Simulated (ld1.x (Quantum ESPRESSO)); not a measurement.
**Neodymium: generating and testing an ultrasoft potential**

Aim: build the potential from the settings below, then test how well it stands in for the atom: other configurations, scattering, ghost states and the plane-wave cutoff that it needs.

The numbers are computed with ld1.x (Quantum ESPRESSO) 7.5 (PBE, scalar-relativistic, spin-unpolarised reference atom).

## (1) Settings

The settings as typed:

```
element                 : neodymium (Nd, Z = 60)
type                    : ultrasoft
frozen core             : [Kr] 4d10
valence charge          : 14
reference configuration : 4f4 5s2 5p6 5d0 6s0 6p0 (charge +2)
partial waves           : 5s (bound): rcut 1.85, rcutus 1.95 bohr; 6s (bound, empty): rcut 1.85, rcutus 1.95 bohr; 5p (bound): rcut 2.45, rcutus 2.85 bohr; 6p (bound, empty): rcut 2.45, rcutus 2.85 bohr; 5d (bound, empty): rcut 2.60, rcutus 3.10 bohr; 5d channel at -0.7 Ry: rcut 2.60, rcutus 3.10 bohr; 4f (bound): rcut 1.45, rcutus 1.65 bohr; 4f channel at -0.55 Ry: rcut 1.45, rcutus 1.65 bohr
local potential         : all-electron potential smoothed inside 1.25 bohr (lloc = -1)
core correction         : not asked for
augmentation charge     : built from norm-conserving waves at rcut, not smoothed further
```

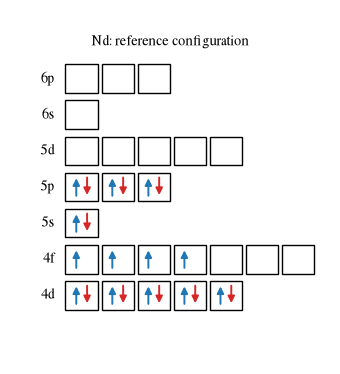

The outer shells as boxes. The arrows follow Hund's rule for the drawing; the calculation itself is spin-unpolarised.

The nodes and maxima of the atom's own shells, from an earlier all-electron run, set the scale for the radii.

All-electron outer shells of the reference configuration (PBE, scalar-relativistic, ld1.x):

| shell | level (eV) | outermost node (bohr) | outermost maximum (bohr) |
| --- | --- | --- | --- |
| 4p | -238.78 | 0.32 | 0.59 |
| 4d | -129.51 | 0.29 | 0.62 |
| 5s | -53.43 | 0.72 | 1.32 |
| 5p | -34.98 | 0.77 | 1.50 |
| 4f | -14.57 | – | 0.67 |
| 5d | -13.57 | 0.88 | 2.10 |
| 6s | -13.39 | 1.75 | 3.34 |
| 6p | -9.62 | 2.06 | 4.03 |

## (2) Generating the potential

Input file Nd.in:

```
 &input
   title='Nd', zed=60., rel=1, dft='PBE', iswitch=3,
   config='[Xe] 4f4 5d0 6s0 6p0',
   nld=4, rlderiv=3.35, eminld=-6.0, emaxld=5.0, deld=0.02
 /
 &inputp
   pseudotype=3, tm=.true., lloc=-1, rcloc=1.25,
   nlcc=.false.,
   file_pseudopw='Nd.UPF', file_wfcaegen='ae.wfc', file_wfcncgen='nc.wfc', file_beta='beta', file_chi='chi', file_wfcusgen='us.wfc'
 /
8
5S  1  0   2.00   0.00  1.85  1.95  0.0
6S  2  0   0.00   0.00  1.85  1.95  0.0
5P  2  1   6.00   0.00  2.45  2.85  0.0
6P  3  1   0.00   0.00  2.45  2.85  0.0
5D  3  2   0.00   0.00  2.60  3.10  0.0
5D  3  2   0.00  -0.70  2.60  3.10  0.0
4F  4  3   4.00   0.00  1.45  1.65  0.0
4F  4  3   0.00  -0.55  1.45  1.65  0.0
 &test
   configts(1)='4f4 5s2 5p6 5d0 6s0 6p0'
 /
```

Command:

```console
$ ld1.x < Nd.in > Nd.out
```

The output, Nd.out (without the banner and most projector matrices):

```text
     Program LD1 v.7.5
     --------------------------- All-electron run ----------------------------

     Nd
     scalar relativistic calculation

     atomic number is 60.00
     dft =PBE   lsd =0 sic =0 latt =0  beta=0.20 tr2=1.0E-14
     Exchange-correlation= PBE
                           (   1   4   3   4   0   0   0)
     mesh =1257 r(mesh) = 100.04854 a.u. xmin = -7.00 dx = 0.01250
     1 Ry =  13.60569312 eV, c = 137.03599908

     n l     nl                  e(Ry)          e(Ha)          e(eV)
     1 0     1S 1( 2.00)     -3191.0703     -1595.5351    -43416.7226
     2 0     2S 1( 2.00)      -516.9240      -258.4620     -7033.1093
     2 1     2P 1( 6.00)      -462.1761      -231.0881     -6288.2266
     3 0     3S 1( 2.00)      -112.8825       -56.4412     -1535.8440
     3 1     3P 1( 6.00)       -95.6191       -47.8096     -1300.9642
     4 0     4S 1( 2.00)       -23.2023       -11.6011      -315.6833
     4 1     4P 1( 6.00)       -17.5501        -8.7751      -238.7819
     3 2     3D 1(10.00)       -71.6809       -35.8405      -975.2687
     5 0     5S 1( 2.00)        -3.9270        -1.9635       -53.4296
     5 1     5P 1( 6.00)        -2.5711        -1.2856       -34.9817
     4 2     4D 1(10.00)        -9.5185        -4.7592      -129.5051
     4 3     4F 1( 4.00)        -1.0712        -0.5356       -14.5748
     5 2     5D 1( 0.00)        -0.9973        -0.4986       -13.5684
     6 0     6S 1( 0.00)        -0.9845        -0.4922       -13.3945
     6 1     6P 1( 0.00)        -0.7074        -0.3537        -9.6253

     final scf error:  5.4E-15 reached in  28 iterations

     Etot =  -19246.757139 Ry,   -9623.378569 Ha, -261865.471244 eV

     Ekin =   20485.873807 Ry,   10242.936904 Ha,  278724.512378 eV
     Encl =  -46691.861352 Ry,  -23345.930676 Ha, -635275.136893 eV
     Eh   =    7402.948919 Ry,    3701.474459 Ha,  100722.251195 eV
     Exc  =    -443.718513 Ry,    -221.859257 Ha,   -6037.097925 eV

     normalization and overlap integrals

     s(1S/1S) =  1.000000  <r> =   0.0236  <r2> =    0.0008  r(max) =   0.0151
     s(2S/2S) =  1.000000  <r> =   0.1010  <r2> =    0.0120  r(max) =   0.0857
     s(2P/2P) =  1.000000  <r> =   0.0888  <r2> =    0.0096  r(max) =   0.0693
     s(3S/3S) =  1.000000  <r> =   0.2663  <r2> =    0.0810  r(max) =   0.2449
     s(3P/3P) =  1.000000  <r> =   0.2645  <r2> =    0.0811  r(max) =   0.2389
     s(4S/4S) =  1.000000  <r> =   0.6073  <r2> =    0.4162  r(max) =   0.5659
     s(4P/4P) =  1.000000  <r> =   0.6432  <r2> =    0.4705  r(max) =   0.5875
     s(3D/3D) =  1.000000  <r> =   0.2417  <r2> =    0.0688  r(max) =   0.1956
     s(5S/5S) =  1.000000  <r> =   1.4707  <r2> =    2.4309  r(max) =   1.3240
     s(5P/5P) =  1.000000  <r> =   1.7138  <r2> =    3.3265  r(max) =   1.5003
     s(4D/4D) =  1.000000  <r> =   0.7073  <r2> =    0.5806  r(max) =   0.6176
     s(4F/4F) =  1.000000  <r> =   1.0853  <r2> =    1.5991  r(max) =   0.6657
     s(5D/5D) =  1.000000  <r> =   2.6029  <r2> =    7.8675  r(max) =   2.1026
     s(6S/6S) =  1.000000  <r> =   3.6614  <r2> =   14.9456  r(max) =   3.3389
     s(6P/6P) =  1.000000  <r> =   4.4247  <r2> =   21.8812  r(max) =   4.0275

     ------------------------ End of All-electron run ------------------------

     --------------------- Generating US pseudopotential ---------------------

      Generating local potential from pseudized AE potential:
      Matching radius rcloc =   1.2500

      Local pseudo, rcloc= 1.259 Estimated cut-off energy=    15.24 Ry

      Wfc   5S  rcut= 1.832  Using Troullier-Martins method
      Wfc-us  5S rcutus= 1.926  Estimated cut-off energy=    14.02 Ry

      Wfc   6S  rcut= 1.832  Using Troullier-Martins method
      Wfc-us  6S rcutus= 1.926  Estimated cut-off energy=    25.40 Ry

      Wfc   5P  rcut= 2.474  Using Troullier-Martins method
      Wfc-us  5P rcutus= 2.874  Estimated cut-off energy=    10.49 Ry

      Wfc   6P  rcut= 2.474  Using Troullier-Martins method
      Wfc-us  6P rcutus= 2.874  Estimated cut-off energy=    19.75 Ry

      Wfc   5D  rcut= 2.600  Using Troullier-Martins method
      Wfc-us  5D rcutus= 3.098  Estimated cut-off energy=    12.10 Ry

      Wfc   5D  rcut= 2.600  Using Troullier-Martins method
      Wfc-us  5D rcutus= 3.098  Estimated cut-off energy=    13.62 Ry

      Wfc   4F  rcut= 1.463  Using Troullier-Martins method
      Wfc-us  4F rcutus= 1.658  Estimated cut-off energy=    57.63 Ry

      Wfc   4F  rcut= 1.463  Using Troullier-Martins method
      Wfc-us  4F rcutus= 1.658  Estimated cut-off energy=    67.41 Ry

     ------------------- End of pseudopotential generation -------------------

     [... the all-electron block is printed once more ...]


     Computing logarithmic derivative in   3.35995

       Warning: n=4, l=3 expected 0 nodes, found 1
       Setting wfc to zero for this iteration
       (This warning will only be printed once per wavefunction)

       Warning: n=2, l=0 expected 1 nodes, found 2
       Setting wfc to zero for this iteration
       (This warning will only be printed once per wavefunction)

       Zero norm: self consistency problem; state:  5 (l=  0, j=0.0)

       Warning: n=3, l=1 expected 1 nodes, found 2
       Setting wfc to zero for this iteration
       (This warning will only be printed once per wavefunction)

       Zero norm: self consistency problem; state:  6 (l=  1, j=0.0)
     Computing logarithmic derivative in   3.35995
     Computing the partial wave expansion
     R is outside the sphere for l=    0 j= 0.00
     R is outside the sphere for l=    0 j= 0.00
     R is outside the sphere for l=    1 j= 0.00
     R is outside the sphere for l=    1 j= 0.00
     R is outside the sphere for l=    2 j= 0.00
     R is outside the sphere for l=    2 j= 0.00
     R is outside the sphere for l=    3 j= 0.00
     R is outside the sphere for l=    3 j= 0.00

     ---------------------- Testing the pseudopotential ----------------------

     Nd
     scalar relativistic calculation

     atomic number is 60.00   valence charge is 14.00
     dft =PBE   lsd =0 sic =0 latt =0  beta=0.20 tr2=1.0E-14
     mesh =1257 r(mesh) = 100.04854 xmin = -7.00 dx = 0.01250

     n l     nl             e AE (Ry)        e PS (Ry)    De AE-PS (Ry)
     4 3     4F   1( 4.00)       -1.07123       -1.20101        0.12978  !
     1 0     5S   1( 2.00)       -3.92700       -3.87282       -0.05418  !
     2 1     5P   1( 6.00)       -2.57111       -2.50309       -0.06802  !
     3 2     5D   1( 0.00)       -0.99726       -0.96275       -0.03451  !
     2 0     6S   1( 0.00)       -0.98448       -0.98448        0.00000
     3 1     6P   1( 0.00)       -0.70745       -0.70745        0.00000

     eps = 8.1E-15  iter = 28

     Etot =  -19246.757139 Ry,   -9623.378569 Ha, -261865.471244 eV
     Etotps =  -113.202471 Ry,     -56.601236 Ha,   -1540.198087 eV

     Ekin =      27.639752 Ry,      13.819876 Ha,     376.057989 eV
     Encl =    -280.915310 Ry,    -140.457655 Ha,   -3822.047498 eV
     Ehrt =      89.634973 Ry,      44.817486 Ha,    1219.545929 eV
     Ecxc =     -13.338142 Ry,      -6.669071 Ha,    -181.474661 eV
     Epseu=      63.776255 Ry,      31.888127 Ha,     867.720153 eV

     ---------------------- End of pseudopotential test ----------------------
```

Wall time 4.3 s (1 thread of Neoverse-V1, shared host). This counts the later configuration tests of the new file too.

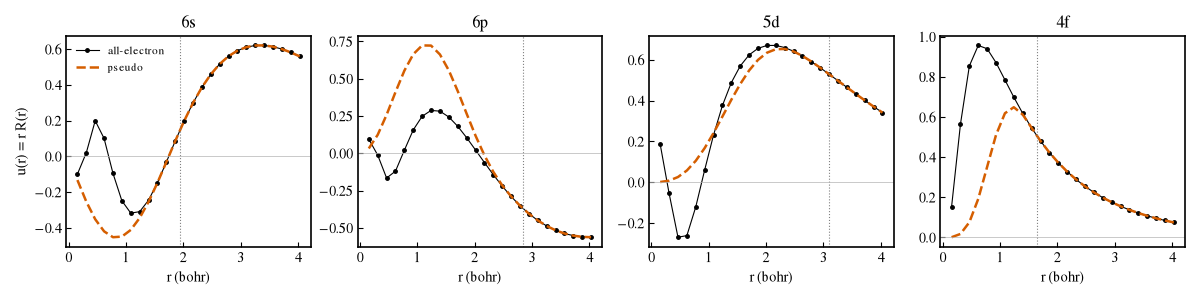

Bound waves of the atom and their pseudo partners (6s, 6p, 5d, 4f), with the matching radii dotted. The curves join 26 sampled radii, too few to resolve the innermost nodes.

[end of part 1 of 2]
